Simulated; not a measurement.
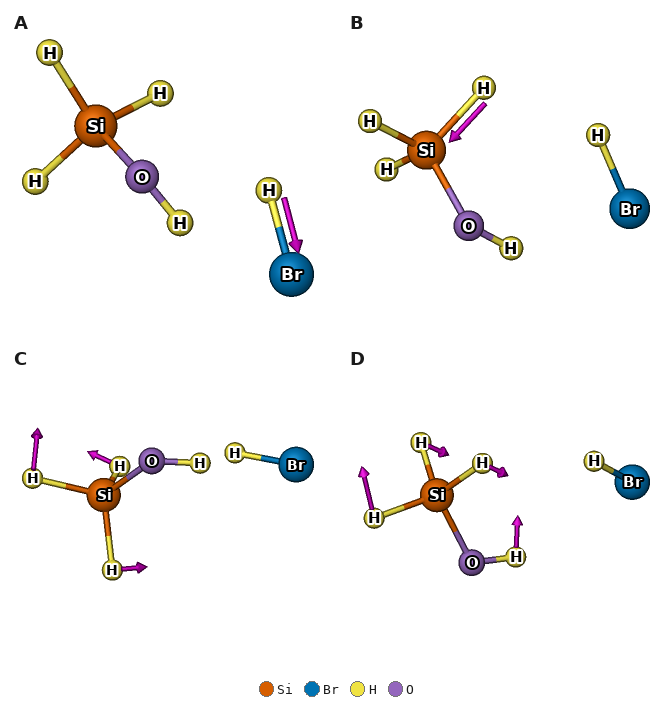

4 normal modes of one molecule or complex, as arrows. Harmonic vibrations computed with RKS PBE0-D4/def2-TZVP at a stationary point of the same level.

Question: Match the panels to the wavenumbers 692 cm⁻¹, 948 cm⁻¹, 2165 cm⁻¹, 2629 cm⁻¹.

Answer: A: 2629 cm⁻¹, Br–H stretching
B: 2165 cm⁻¹, Si–H stretching
C: 948 cm⁻¹, H–Si–H bending
D: 692 cm⁻¹, H–Si–O bending

Timing: a run of the PBE0-D4/def2-TZVP vibrational analysis behind this (8 atoms in its input) took 63 s of wall time on 4 threads of Arm Neoverse V2. The host was shared, and the program was a development build.
